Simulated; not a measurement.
# BCl2H3SiTe: vertical spin-state energies in Python

The task is vertical spin-state energies, for BCl2H3SiTe. SMILES: B[Si](Cl)(Cl)[TeH].

Program: the Python package of the program. Level of theory: MP2/def2-TZVP. These are calculated values, not measurements.

### 1 The structure

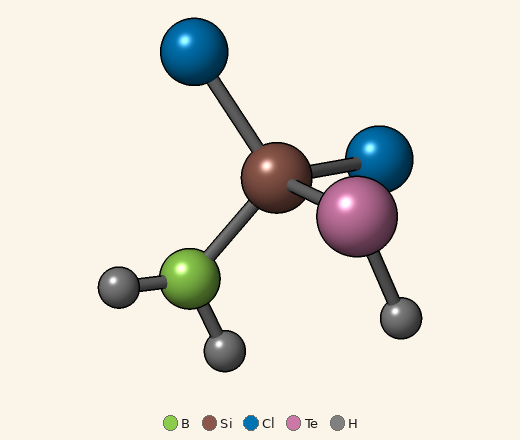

The starting structure, viewed from a chosen angle; boron green, silicon brown, chlorine blue, tellurium pink, hydrogen grey.

No structure file is read: the coordinates are typed or built in the script.

### 2 The script

Contents of spin_bcl2h3site.py:

```python
import dft as az


def main() -> None:
    geometry_ang = [
        ("B", (0.6228, 1.228, 0.3088)),
        ("Si", (-0.0427, -0.2593, -0.7259)),
        ("Cl", (-1.9632, 0.1536, -1.5379)),
        ("Cl", (1.3834, -0.6346, -2.2824)),
        ("Te", (-0.1786, -2.2448, 0.751)),
        ("H", (-0.187, 1.778, 1.0544)),
        ("H", (1.7402, 1.3025, 0.6112)),
        ("H", (-1.2829, -1.3806, 1.765)),
    ]
    mol = az.Crystal.molecule()
    for symbol, xyz in geometry_ang:
        mol = mol.atom(symbol, xyz)

    setup = (
        mol.calculation()
        .basis(gaussian="def2-TZVP")
        .correlation("MP2")
        .scf(lower_state_search="light")
    )
    found = {}
    for unpaired in [0, 2]:
        report = setup.spin("collinear", total=unpaired).run(threads=1).report
        s = unpaired / 2
        found[unpaired] = report["free_energy_ev"]
        print(f"2S+1 = {unpaired + 1}: E = {found[unpaired]:.5f} eV, <S^2> = {abs(report['mean_field']['state']['spin_squared']):.3f} (pure state {s * (s + 1):.2f})")
    lowest = min(found, key=found.get)
    for unpaired, e in found.items():
        print(f"multiplicity {unpaired + 1}: {96.485332 * (e - found[lowest]):.1f} kJ/mol above the lowest")


if __name__ == "__main__":
    main()
```

### 3 The input behind the calls

The engine receives this input (first run):

```yaml
crystal:
  periodic: [false, false, false]
  atoms:
    - { symbol: B, position_ang: [0.6228, 1.228, 0.3088] }
    - { symbol: Si, position_ang: [-0.0427, -0.2593, -0.7259] }
    - { symbol: Cl, position_ang: [-1.9632, 0.1536, -1.5379] }
    - { symbol: Cl, position_ang: [1.3834, -0.6346, -2.2824] }
    - { symbol: Te, position_ang: [-0.1786, -2.2448, 0.751] }
    - { symbol: H, position_ang: [-0.187, 1.778, 1.0544] }
    - { symbol: H, position_ang: [1.7402, 1.3025, 0.6112] }
    - { symbol: H, position_ang: [-1.2829, -1.3806, 1.765] }
basis:
  gaussian:
    orbitals: def2-TZVP
magnetization:
  spin_polarized: true
  initial_magnetization: 0.0
correlation:
  method: mp2
scf:
  lower_state_search: light
```

### 4 The run

Launch:

```sh
$ python spin_bcl2h3site.py
```

Log:

```text
2S+1 = 1: E = -40885.92928 eV, <S^2> = 0.000 (pure state 0.00)
2S+1 = 3: E = -40882.74702 eV, <S^2> = 2.026 (pure state 2.00)
multiplicity 1: 0.0 kJ/mol above the lowest
multiplicity 3: 307.0 kJ/mol above the lowest
```

Run time: 73 s. Hardware: 1 thread of Intel Xeon 6975P-C (Granite Rapids), shared host; peak memory 0.75 GiB.

### 5 Inputs of later runs

The engine's inputs for the other runs:

Run 2, against run 1:

```diff
@@ -17 +17 @@
-  initial_magnetization: 0.0
+  initial_magnetization: 2.0
```

Lines on the test bed's own set-up are left out of the output.

### 6 Run by run

From the records of these 2 runs:

```csv
run,2S+1,energy from run 1 (eV),<S²>,iterations in all,CPU time (s)
1,1,0.0000,0.00,13,13
2,3,3.1823,2.03,78,59
```

### 7 Summary of results

| quantity | value |
| --- | --- |
| runs compared | 2 |
| lowest | run 1 (2S+1 = 1) |
| next above it by | 3.182 eV |

In words: In order: multiplicity 1 (+0.00 eV) and multiplicity 3 (+3.18 eV), all at the one geometry. Reading the output:
- The geometry is a force-field or estimated start, not a minimum of this method, and the basis set is short of its limit. All parts are taken at fixed geometry, without zero-point energy.
- def2 sets replace the cores of elements past krypton by effective core potentials.
- Spin-orbit coupling, which mixes and shifts the spin states of heavy atoms, is left out.
